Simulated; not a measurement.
Level of theory: scalar-relativistic Kohn-Sham, PBE, spin-polarised, spherical densities, point nucleus. Computed with the in-house radial solver. The occupation of the 7s shell is varied from Es⁺ ([Rn] 5f11 7s1 (high spin)) to Es ([Rn] 5f11 7s2 (high spin)), with spherical fractional occupations. Wanted, and plotted below: the total energy less the straight line between the end points, and the eigenvalue of 7s↓ (the dashed line is minus the energy to take the whole electron out).

The curve is convex (below the straight line), with the largest deviation among the points computed, −0.63 eV, at 0.5. The end points differ by 6.39 eV, the energy to take the electron out. The eigenvalue, which is the slope of the energy (Janak's theorem), moves from −8.85 eV at 0 to −3.94 eV at 1; for a straight line it would stay constant, and a parabola would sag by an eighth of this change, scaled to a whole electron, 0.61 eV. Convexity is the delocalisation error: fractional charges are too low in energy.

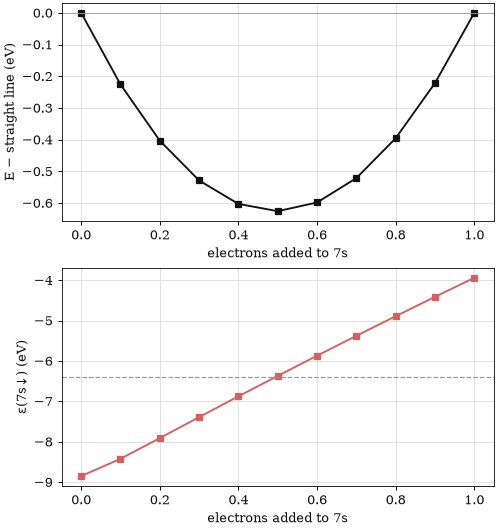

Run times: 11 timed runs behind this took 0.63 to 0.66 s of wall time each (median 0.65 s), on one thread (processor not recorded).
